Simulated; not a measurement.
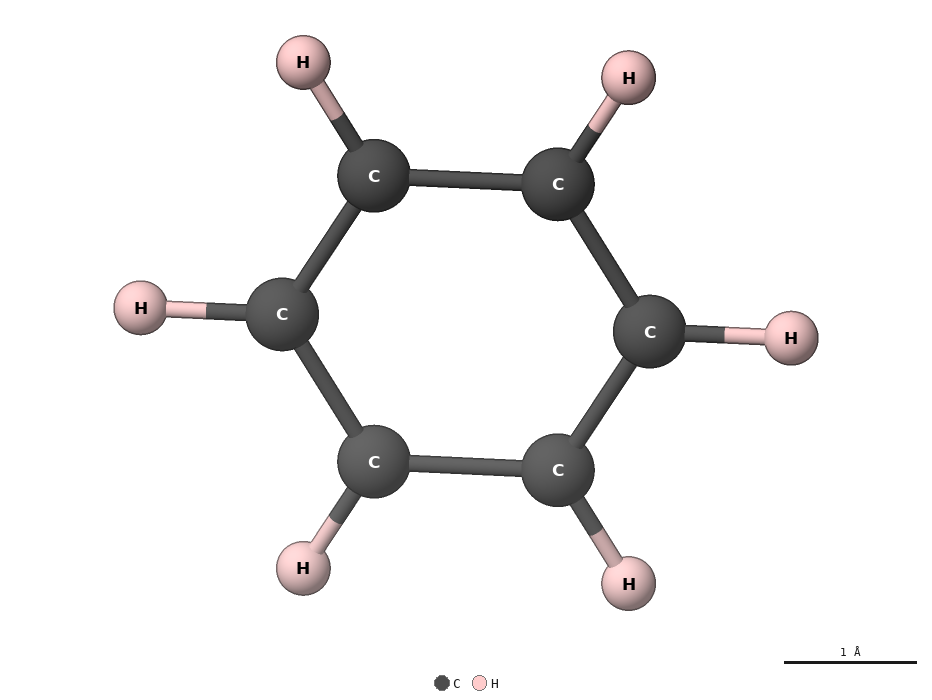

The species has charge +2 and is a spin triplet. Geometry: a fixed input geometry, not necessarily a minimum. Basis: def2-TZVP. Computed at fixed atoms with the program. R, U and RO name restricted, unrestricted and restricted open-shell orbitals; core potentials come with def2 and Stuttgart sets past Kr, some runs use density fitting (about 1 meV), and each entry rests on the lowest determinant that the runs found.

```xyz
12
charge 2, multiplicity 3
C     1.4100    0.0000    0.0000
C     0.7050    1.2211    0.0000
C    -0.7050    1.2211    0.0000
C    -1.4100    0.0000    0.0000
C    -0.7050   -1.2211    0.0000
C     0.7050   -1.2211    0.0000
H     2.4950    0.0000    0.0000
H     1.2475    2.1607    0.0000
H    -1.2475    2.1607    0.0000
H    -2.4950    0.0000    0.0000
H    -1.2475   -2.1607    0.0000
H     1.2475   -2.1607    0.0000
```

Give total energies (hartree) and ⟨S²⟩ of the determinant for RO-PBE0; ROHF; U-PBE0; U-ωB97X; UHF.

```csv
method,energy (Eh),⟨S²⟩
ROHF,-229.9706,2.00
UHF,-229.9763,2.01
RO-PBE0,-231.1447,2.00
U-PBE0,-231.1468,2.00
U-ωB97X,-231.3599,2.01
```

The spin state was imposed, and no run here compares it with a lower spin, which may lie lower.
